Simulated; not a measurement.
# Run report: MgPb2Se3, geometry relaxation (part 1 of 2)

- system: MgPb2Se3 (P6/mmm, 6 atoms in the cell)
- method: DFT, r2SCAN+rVV10, plane waves, PAW, no spin polarisation

The structure was built on a prototype by a generator; it need not be a known phase. The geometry comes from this level: PBEsol. Figures and captions count atoms from 1; the log counts them from 0 in places.

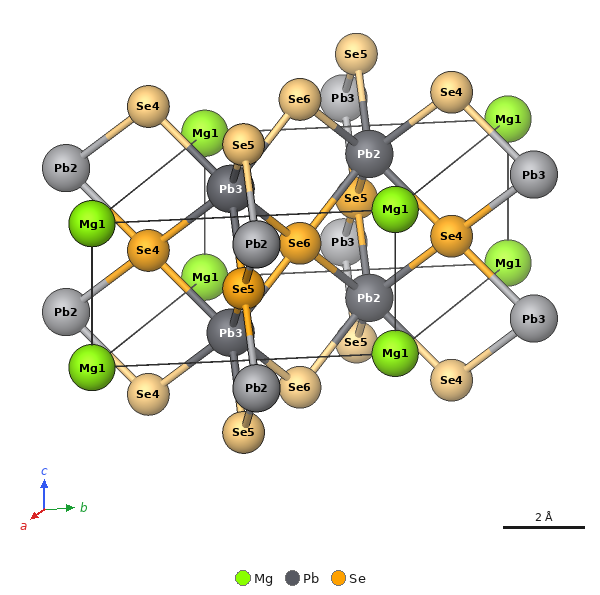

Fig. 1: The structure as given in the input (ball-and-stick view of the cell of the calculation, seen at an oblique angle; neighbours outside the cell are drawn fainter; atoms are numbered from 1 in the order of the input). An atom can appear more than once, as a periodic image.

Input:
```yaml
crystal:
  lattice:
    - [7.6208962179, 3.1e-09, 0.0]
    - [-3.8104481116, 6.5998897228, 0.0]
    - [0.0, 0.0, 3.7736678207]
  atoms:
    - { symbol: Mg, position: [0.0, 0.0, 0.0] }
    - { symbol: Pb, position: [0.3333333333, 0.6666666667, 0.0] }
    - { symbol: Pb, position: [0.6666666667, 0.3333333333, 0.0] }
    - { symbol: Se, position: [0.5, 0.0, 0.5] }
    - { symbol: Se, position: [0.0, 0.5, 0.5] }
    - { symbol: Se, position: [0.5, 0.5, 0.5] }
kpoints:
  mp_grid: { grid: [6, 6, 6] }
hamiltonian:
  xc: r2scan
  dispersion: rvv10
scf:
  occupations: { method: fermi_dirac, width: 0.03 }
relax:
  f_tol: 0.01
  cell: {}
  max_steps: 120
output:
  write_density: true
  write_potential: true
  elf: true
  volumetric_format: npy
```

Launched with:
```bash
dft run input.yaml --threads 2 --pin off --max-ram 2211MiB --backend cpu --events-out ev --progress --plain --runs-dir out
```

The program's output:
```
Engine: dft, x86_64-unknown-linux-gnu
Pseudopotentials: kind: paw
Pseudopotential: Mg, paw, valence charge 10, recommended cutoff 500 eV (meta_gga), Mg.paw
Pseudopotential: Pb, paw, valence charge 14, recommended cutoff 500 eV (meta_gga), Pb.paw
Pseudopotential: Se, paw, valence charge 16, recommended cutoff 500 eV (meta_gga), Se.paw
Functional definition: r2SCAN+rVV10
  parameter k0 = 0.174
  parameter k1 = 0.065
  parameter a1 = 4.9479
  exchange = r2scan_x(k0 = k0, k1 = k1, a1 = a1)
  correlation = r2scan_c + rvv10(11.95, 0.0093)
Crystal: 6 atoms, lattice volume = 189.804 Å³
Basis set: ecut = 500 eV, 4801 PW (Γ), exchange–correlation on 256×256×128 points (64 copies of the dense FFT grid, shifted against one another)
Bands: 52, of which v1, the nominal top of the filled ones, is band 43 counted from 1 (42 counted from 0)
Symmetry: 24 space group operations
Space group: P6/mmm (ITA 191), of the structure as read, at distance tolerance 5.7e-5 Å
k-points: 28 of 216
Non-local potential: Mg, projectors of the file, l = 0: 3, l = 1: 2, l = 2: 1
Non-local potential: Pb, projectors of the file, l = 0: 2, l = 1: 2, l = 2: 2, l = 3: 2
Non-local potential: Se, projectors of the file, l = 0: 2, l = 1: 2, l = 2: 3, l = 3: 1
PAW form: soft (Blöchl's): semilocal exchange-correlation on the pseudo side does not see the compensation charge
rVV10 density: all electrons in the spheres
PAW frozen core: Mg, regenerated for the run's functional (the file was generated under x = pbe(κ = 0.804, μ = 0.2195149727645171), c = pbe(β = 0.06672455060314922))
PAW frozen core: Pb, regenerated for the run's functional (the file was generated under x = pbe(κ = 0.804, μ = 0.2195149727645171), c = pbe(β = 0.06672455060314922))
PAW frozen core: Se, regenerated for the run's functional (the file was generated under x = pbe(κ = 0.804, μ = 0.2195149727645171), c = pbe(β = 0.06672455060314922))
PAW one-centre angular grid: Mg, 302 points (default); XC on 224 Gauss nodes
PAW one-centre angular grid: Pb, 590 points (default); XC on 160 Gauss nodes
PAW one-centre angular grid: Se, 590 points (default); XC on 160 Gauss nodes
Initial density: superposition of atomic densities (neutral atoms: chi_scale 0, normalization atom), corrected by the library's trained network
Initial wavefunctions: pseudopotential atomic-orbital guess
Functional: x = r2scan, c = r2scan + rvv10(b = 11.95, C = 0.0093); τ floored in thin density (d = 2e-4 eV/Å³)
SCF iter   1: F=—  HF=-42191.855394 eV  |F-HF|=—  |Δ(HF+E_count)|=         —  Δρ=6.09e-3  dr2=6.81e-2  dr2_τ=8.62e-3  ethr=1.77e-3  ⟨swp⟩=7.2  Hψ=5611  notcnv=0  defer=7
preconditioner: auto → LDOS  [metal: Δε(μ)=0.069 eV  Ē_g=13.976 eV  σ=0.030 eV  W_gap=0.42  n_scr=44 (ndim 8)  ℏωp=18.7 eV  f_vac=0.053  D(μ)=1.78/eV (n_scr^D=6)  β→1.0]
SCF iter   2: F=—  HF=-42191.889673 eV  |F-HF|=—  |Δ(HF+E_count)|=   3.43e-2  Δρ=2.47e-3  dr2=1.15e-2  dr2_τ=5.93e-4  ethr=7.91e-5  ⟨swp⟩=3.0  Hψ=3214  notcnv=0  defer=70
SCF iter   3: F=—  HF=-42191.882519 eV  |F-HF|=—  |Δ(HF+E_count)|=   7.15e-3  Δρ=7.47e-4  dr2=1.54e-3  dr2_τ=2.03e-5  ethr=1.34e-5  ⟨swp⟩=2.4  Hψ=2789  notcnv=0  defer=70
SCF iter   4: F=—  HF=-42191.882211 eV  |F-HF|=—  |Δ(HF+E_count)|=   3.08e-4  Δρ=2.32e-4  dr2=6.76e-5  dr2_τ=3.28e-6  ethr=1.79e-6  ⟨swp⟩=2.0  Hψ=2564  notcnv=0  defer=70
SCF iter   5: F=—  HF=-42191.882108 eV  |F-HF|=—  |Δ(HF+E_count)|=   1.03e-4  Δρ=2.82e-5  dr2=2.25e-6  dr2_τ=1.11e-7  ethr=7.86e-8  ⟨swp⟩=2.0  Hψ=2590  notcnv=0  defer=70
SCF iter   6: F=—  HF=-42191.882109 eV  |F-HF|=—  |Δ(HF+E_count)|=   1.37e-6  Δρ=1.01e-5  dr2=3.12e-7  dr2_τ=4.86e-9  ethr=2.62e-9  ⟨swp⟩=2.0  Hψ=2570  notcnv=0  defer=70
SCF iter   7: F=-42191.882110 eV  HF=-42191.882110 eV  |F-HF|=2.95e-9  |Δ(HF+E_count)|=   1.93e-7  Δρ=3.36e-6  dr2=1.73e-8  dr2_τ=1.38e-9  ethr=1.16e-10  ⟨swp⟩=8.9  Hψ=9212  notcnv=0
SCF 1 converged in 7 iterations: F = -42191.882110 eV  dr2 = 1.73e-8
  greatest PAW one-centre occupation: 1.000 electrons in one spin orbital (limit 2), on the Mg atom at site 0 (counted from 0), in its partial waves of l = 0
relax step   1: F+E_penalty+E_count = -42191.88210955 eV  Δ(F+E_penalty+E_count) = +0.000e0 eV  max|allowed force component| = 7.132e-18 eV/Å  Δτ_max = 0.0000 Å  P = +0.787 GPa  Ω = 189.804 Å³  (7 SCF iters, dr2 threshold 1.00e-7 eV, accepted)
Crystal: 6 atoms, lattice volume = 193.752 Å³
Basis set: ecut = 500 eV, 4915 PW (Γ), exchange–correlation on 256×256×128 points (64 copies of the dense FFT grid, shifted against one another)
rVV10 density: all electrons in the spheres
Initial density: handed on by an earlier stage of this run
Initial wavefunctions: those handed on with the density
iter 1 solved again at ethr=3.24e-6 eV; its pass at ethr=3.10e-3 eV (dr2=2.78e-3 eV) is discarded
SCF iter   1: F=—  HF=-42191.871645 eV  |F-HF|=—  |Δ(HF+E_count)|=         —  Δρ=7.17e-4  dr2=2.72e-3  dr2_τ=6.16e-3  ethr=3.24e-6  ⟨swp⟩=3.0  Hψ=6638  notcnv=0
preconditioner: auto → LDOS  [metal: Δε(μ)=0.068 eV  Ē_g=13.868 eV  σ=0.030 eV  W_gap=0.42  n_scr=44 (ndim 8)  ℏωp=18.5 eV  f_vac=0.062  D(μ)=1.87/eV (n_scr^D=6)  β→1.0]
SCF iter   2: F=—  HF=-42191.892807 eV  |F-HF|=—  |Δ(HF+E_count)|=   2.12e-2  Δρ=5.60e-4  dr2=1.77e-3  dr2_τ=4.73e-5  ethr=3.16e-6  ⟨swp⟩=2.9  Hψ=2668  notcnv=0
SCF iter   3: F=—  HF=-42191.892433 eV  |F-HF|=—  |Δ(HF+E_count)|=   3.73e-4  Δρ=1.64e-4  dr2=9.84e-5  dr2_τ=1.23e-6  ethr=2.06e-6  ⟨swp⟩=2.0  Hψ=1590  notcnv=0
SCF iter   4: F=—  HF=-42191.892314 eV  |F-HF|=—  |Δ(HF+E_count)|=   1.19e-4  Δρ=4.61e-5  dr2=8.21e-6  dr2_τ=1.70e-7  ethr=1.14e-7  ⟨swp⟩=2.0  Hψ=1824  notcnv=0
SCF iter   5: F=-42191.892313 eV  HF=-42191.892313 eV  |F-HF|=2.39e-7  |Δ(HF+E_count)|=   7.81e-7  Δρ=6.96e-6  dr2=9.21e-8  dr2_τ=8.08e-9  ethr=6.98e-10  ⟨swp⟩=7.9  Hψ=10228  notcnv=0
SCF 2 converged in 5 iterations: F = -42191.892313 eV  dr2 = 9.21e-8
relax step   2: F+E_penalty+E_count = -42191.89231295 eV  Δ(F+E_penalty+E_count) = -1.020e-2 eV  max|allowed force component| = 2.660e-17 eV/Å  Δτ_max = 0.0000 Å  P = -0.020 GPa  Ω = 193.752 Å³  energy of the carried Pulay correction = -1.465e-4 eV  (5 SCF iters, dr2 threshold 6.00e-7 eV, accepted)
Crystal: 6 atoms, lattice volume = 193.821 Å³
Basis set: ecut = 500 eV, 4903 PW (Γ), exchange–correlation on 256×256×128 points (64 copies of the dense FFT grid, shifted against one another)
rVV10 density: all electrons in the spheres
iter 1 solved again at ethr=1.29e-7 eV; its pass at ethr=3.10e-3 eV (dr2=1.11e-4 eV) is discarded
SCF iter   1: F=—  HF=-42191.892176 eV  |F-HF|=—  |Δ(HF+E_count)|=         —  Δρ=1.50e-4  dr2=8.15e-5  dr2_τ=2.30e-4  ethr=1.29e-7  ⟨swp⟩=3.0  Hψ=6613  notcnv=0
preconditioner: auto → LDOS  [metal: Δε(μ)=0.078 eV  Ē_g=13.869 eV  σ=0.030 eV  W_gap=0.49  n_scr=44 (ndim 8)  ℏωp=18.5 eV  f_vac=0.061  D(μ)=1.92/eV (n_scr^D=6)  β→1.0]
SCF iter   2: F=—  HF=-42191.892740 eV  |F-HF|=—  |Δ(HF+E_count)|=   5.63e-4  Δρ=5.56e-5  dr2=6.80e-6  dr2_τ=2.07e-7  ethr=9.48e-8  ⟨swp⟩=2.2  Hψ=2678  notcnv=0
SCF iter   3: F=—  HF=-42191.892632 eV  |F-HF|=—  |Δ(HF+E_count)|=   1.08e-4  Δρ=1.47e-5  dr2=4.63e-7  dr2_τ=1.82e-8  ethr=7.90e-9  ⟨swp⟩=2.0  Hψ=2635  notcnv=0
SCF iter   4: F=—  HF=-42191.892633 eV  |F-HF|=—  |Δ(HF+E_count)|=   3.16e-7  Δρ=5.03e-6  dr2=6.16e-8  dr2_τ=6.00e-9  ethr=8.63e-11  ⟨swp⟩=9.3  Hψ=11143  notcnv=0
SCF iter   5: F=-42191.892632 eV  HF=-42191.892632 eV  |F-HF|=2.99e-9  |Δ(HF+E_count)|=   6.76e-8  Δρ=9.97e-7  dr2=4.20e-9  dr2_τ=1.14e-10  ethr=7.16e-11  ⟨swp⟩=8.5  Hψ=9081  notcnv=0
SCF 3 converged in 5 iterations: F = -42191.892632 eV  dr2 = 4.20e-9
relax step   3: F+E_penalty+E_count = -42191.89263247 eV  Δ(F+E_penalty+E_count) = -3.195e-4 eV  max|allowed force component| = 1.831e-17 eV/Å  Δτ_max = 0.0000 Å  P = +0.014 GPa  Ω = 193.821 Å³  energy of the carried Pulay correction = -1.457e-4 eV  (5 SCF iters, dr2 threshold 7.42e-8 eV, accepted)
Crystal: 6 atoms, lattice volume = 193.833 Å³
rVV10 density: all electrons in the spheres
iter 1 solved again at ethr=8.03e-9 eV; its pass at ethr=3.10e-3 eV (dr2=6.91e-6 eV) is discarded
SCF iter   1: F=—  HF=-42191.892636 eV  |F-HF|=—  |Δ(HF+E_count)|=         —  Δρ=3.55e-5  dr2=5.45e-6  dr2_τ=1.29e-5  ethr=8.03e-9  ⟨swp⟩=3.0  Hψ=6234  notcnv=0
preconditioner: auto → LDOS  [metal: Δε(μ)=0.074 eV  Ē_g=13.870 eV  σ=0.030 eV  W_gap=0.46  n_scr=44 (ndim 8)  ℏωp=18.5 eV  f_vac=0.061  D(μ)=1.92/eV (n_scr^D=6)  β→1.0]
SCF iter   2: F=—  HF=-42191.892667 eV  |F-HF|=—  |Δ(HF+E_count)|=   3.11e-5  Δρ=1.38e-5  dr2=6.27e-7  dr2_τ=9.53e-9  ethr=6.33e-9  ⟨swp⟩=2.3  Hψ=2149  notcnv=0
SCF iter   3: F=—  HF=-42191.892667 eV  |F-HF|=—  |Δ(HF+E_count)|=   9.83e-8  Δρ=3.73e-6  dr2=4.25e-8  dr2_τ=8.28e-10  ethr=7.29e-10  ⟨swp⟩=2.0  Hψ=1985  notcnv=0
SCF iter   4: F=-42191.892667 eV  HF=-42191.892667 eV  |F-HF|=3.90e-9  |Δ(HF+E_count)|=   1.83e-8  Δρ=1.32e-6  dr2=4.64e-9  dr2_τ=9.82e-11  ethr=1.14e-11  ⟨swp⟩=8.4  Hψ=8544  notcnv=0
SCF 4 converged in 4 iterations: F = -42191.892667 eV  dr2 = 4.64e-9
relax step   4: F+E_penalty+E_count = -42191.89266696 eV  Δ(F+E_penalty+E_count) = -3.449e-5 eV  max|allowed force component| = 9.830e-18 eV/Å  Δτ_max = 0.0000 Å  P = -0.000 GPa  Ω = 193.833 Å³  energy of the carried Pulay correction = -1.469e-4 eV  (4 SCF iters, dr2 threshold 9.82e-9 eV, accepted)
rVV10 density: all electrons in the spheres
Initial wavefunctions: pseudopotential atomic-orbital guess (no wavefunctions were taken with the density)
iter 1 solved again at ethr=7.15e-8 eV; its pass at ethr=3.10e-3 eV (dr2=6.15e-5 eV) is discarded
SCF iter   1: F=—  HF=-42191.892904 eV  |F-HF|=—  |Δ(HF+E_count)|=         —  Δρ=2.89e-5  dr2=6.20e-8  dr2_τ=1.35e-7  ethr=7.15e-8  ⟨swp⟩=3.6  Hψ=9655  notcnv=0
preconditioner: auto → LDOS  [metal: Δε(μ)=0.074 eV  Ē_g=13.869 eV  σ=0.030 eV  W_gap=0.46  n_scr=44 (ndim 8)  ℏωp=18.5 eV  f_vac=0.061  D(μ)=1.93/eV (n_scr^D=6)  β→1.0]
SCF iter   2: F=—  HF=-42191.892826 eV  |F-HF|=—  |Δ(HF+E_count)|=   7.83e-5  Δρ=3.05e-6  dr2=2.13e-8  dr2_τ=4.36e-10  ethr=7.21e-11  ⟨swp⟩=3.0  Hψ=2980  notcnv=0
SCF iter   3: F=—  HF=-42191.892826 eV  |F-HF|=—  |Δ(HF+E_count)|=   2.44e-8  Δρ=1.31e-6  dr2=4.44e-9  dr2_τ=8.67e-10  ethr=2.47e-11  ⟨swp⟩=2.0  Hψ=2636  notcnv=0
SCF iter   4: F=—  HF=-42191.892826 eV  |F-HF|=—  |Δ(HF+E_count)|=   2.73e-8  Δρ=3.84e-7  dr2=4.34e-10  dr2_τ=2.28e-11  ethr=5.17e-12  ⟨swp⟩=2.0  Hψ=2640  notcnv=0
SCF iter   5: F=-42191.892826 eV  HF=-42191.892826 eV  |F-HF|=1.46e-11  |Δ(HF+E_count)|=  1.60e-10  Δρ=8.08e-8  dr2=1.56e-11  dr2_τ=2.82e-13  ethr=1.00e-12  ⟨swp⟩=5.1  Hψ=8112  notcnv=0
SCF 5 converged in 5 iterations: F = -42191.892826 eV  dr2 = 1.56e-11
relax step   5: F+E_penalty+E_count = -42191.89282553 eV  Δ(F+E_penalty+E_count) = -1.586e-4 eV  max|allowed force component| = 1.388e-17 eV/Å  Δτ_max = 0.0000 Å  P = +0.001 GPa  Ω = 193.833 Å³  stress off target by 1.04e-3 GPa  SCF on the basis re-selected at this cell (its energy is not comparable with the rows above)  (5 SCF iters)
```

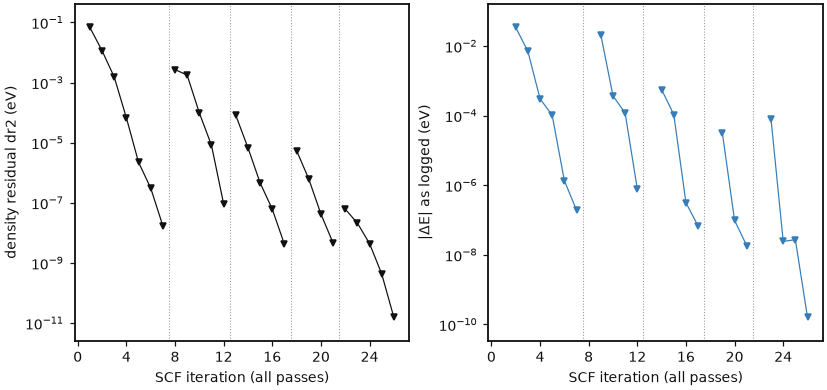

Fig. 2: Convergence of the self-consistent field: density residual dr2 and size of the energy change against the SCF iteration. The dotted lines part the SCF passes of the relaxation: geometry steps, rejected trials and re-solves on a re-selected basis. The 5 passes take 4 to 7 iterations each, 26 in all.

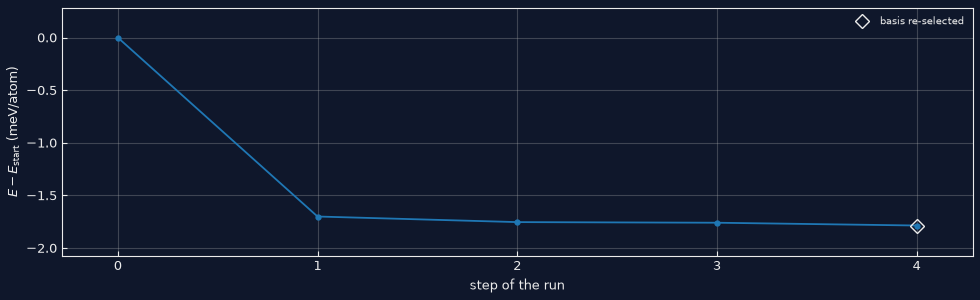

Fig. 3: Progress of the relaxation, step by step (the first geometry is step 0 here and step 1 in the log).

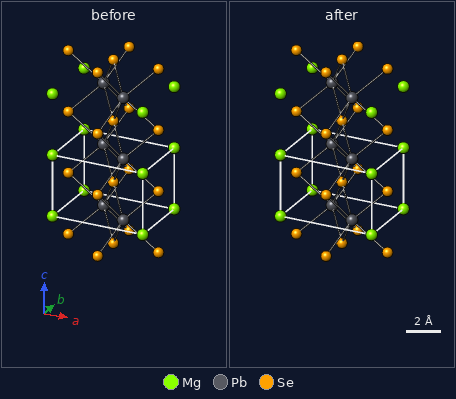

Fig. 4: Before (left) and after (right) the relaxation, at one scale (ball-and-stick view of the cell of the calculation, repeated 1 × 1 × 2, with bonded neighbours outside it, seen slightly off an axis). Over 3 geometry steps the energy falls by 1.8 meV per atom. All forces vanish by symmetry, so only the cell relaxes. Pressure: 0.79 GPa at the start and 0.00 GPa at the end. The atoms keep their places relative to the cell (all moves are under 0.005 Å). The volume changes by +2.1 %, with a = b 7.621 → 7.699 Å (+1.0 %), c 3.774 → 3.776 Å (+0.1 %). Among the contacts that change: Pb2–Se4 2.898 → 2.916 Å. The space group stays P6/mmm (No. 191). A last SCF at the same geometry on a re-selected plane-wave basis shifts the energy by next to nothing (0.0 meV per atom). (Atoms are counted from 1 in the order of the input.)

```
basis re-selected at this cell: Δ(F+E_penalty+E_count) = -1.586e-4 eV, ΔP = +0.001 GPa vs the last step (what re-selecting the basis moved, of the pressure what is left beyond the Pulay correction that the steps carried, after the strain that the cell walked since its last selection, with what the two solves' SCF thresholds leave and, on support functions, any second-order correction that the steps lacked; it is no measure of the basis error at this ecutwfc). This SCF's stress stands 1.04e-3 GPa from its target on what of the cell is left free (relax.cell.stress_tol is 5.00e-2 GPa) and its largest allowed force component is 1.39e-17 eV/Å (relax.f_tol is 1.00e-2 eV/Å): within both
SCF converged after 5 iterations
Free energy (F): -42191.892826 eV
Harris-Foulkes:  -42191.892826 eV  (|F-HF|=1.46e-11)
Internal energy: -42191.886825 eV  (E = F + TS)
E sigma→0 (E₀):  -42191.889825 eV
Entropy (-TS):   -0.006000 eV (-1.000 meV/atom)
Fermi energy:    6.005779 eV
```

The r2SCAN+rVV10 relaxation behind this (6 atoms in its input) took 3.1 min on 2 threads of Intel Xeon at 2.5 GHz (Skylake/Cascade Lake), with a peak memory of 1.3 GiB. The host was shared with other jobs. The program was a development build.
